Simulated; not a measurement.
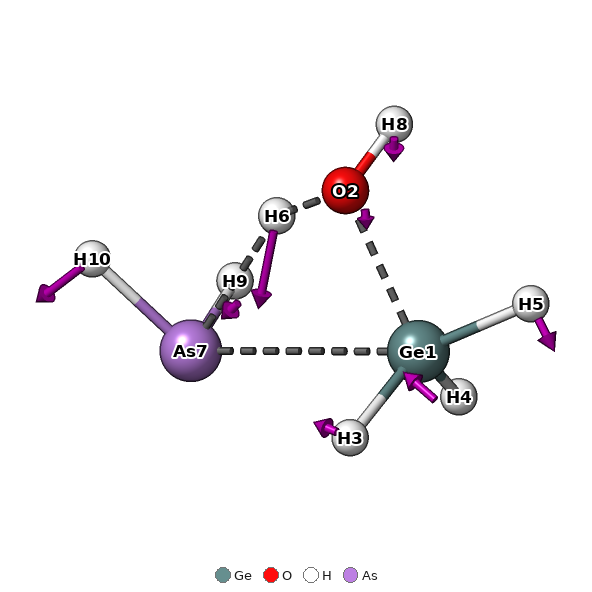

The arrows show one normal mode. Broken sticks mark bonds that form or break. Harmonic vibrations computed with RKS PBE0-D4/def2-TZVP at a stationary point of the same level. It is a saddle point of order 1.

At what wavenumber does it lie?

422i cm⁻¹; it is mode 1 of 24 counted from the lowest. It is the reaction coordinate: Ge1–As7 forms (3.03 Å), O2–H6 forms (1.07 Å), Ge1–O2 breaks (1.97 Å), H6–As7 breaks (2.08 Å), or the reverse.

Run time: the PBE0-D4/def2-TZVP vibrational analysis behind this (10 atoms in its input) took 77 s of wall time on 8 threads of Arm Neoverse V1. The host was shared, and the program was a development build.
